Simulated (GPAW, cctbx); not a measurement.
# How the k-point mesh changes the density of ScS

ScS, cubic, space group Fm3̄m (No. 225); a = 5.215 Å. Three structure factors of the conventional cell, by PBE in GPAW, with meshes from 3 × 3 × 3 to 6 × 6 × 6 at a cutoff of 450 eV. The cell and the atoms were relaxed with PBE first.

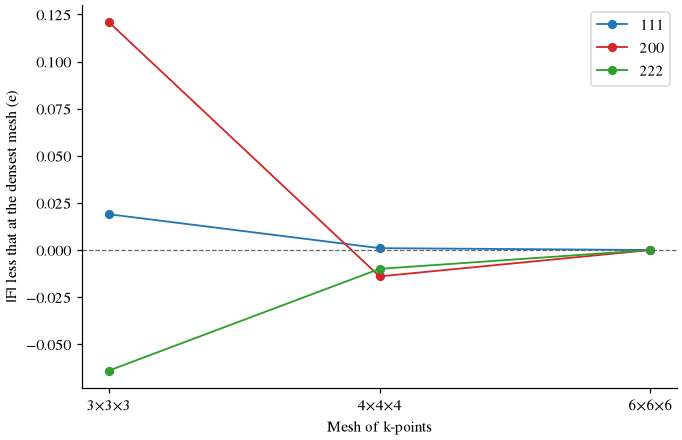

At 3 × 3 × 3 the worst of the three is off by 0.121 e from the last run. From 4 × 4 × 4 on, all three stay within 0.02 e of it. Bonding changes these structure factors by 0.55, 0.36 and 0.32 e.

Unless a measurement is named, the values are calculated.

Run times and hardware (ScS), on shared hosts:

| program | run | level | atoms | k-mesh | cutoff | hardware | runs | wall time |
| --- | --- | --- | --- | --- | --- | --- | --- | --- |
| GPAW | SCF and density | PBE | 2 | 6×6×6 | 450 eV | 4 MPI ranks of Arm Neoverse N1 | 1 | 8.2 s |
| cctbx | structure factors | – | – | – | – | 1 thread of Arm Neoverse N1 | 3 | 0.4 to 0.6 s each |
| GPAW | SCF and density | PBE | 2 | 4×4×4 | 450 eV | 4 MPI ranks of Arm Neoverse N1 | 1 | 9.6 s |
| GPAW | SCF and density | PBE | 2 | 3×3×3 | 450 eV | 4 MPI ranks of Arm Neoverse N1 | 1 | 7.8 s |

Each time is that of one step. Some steps read the files of earlier runs, which need not all be listed here.
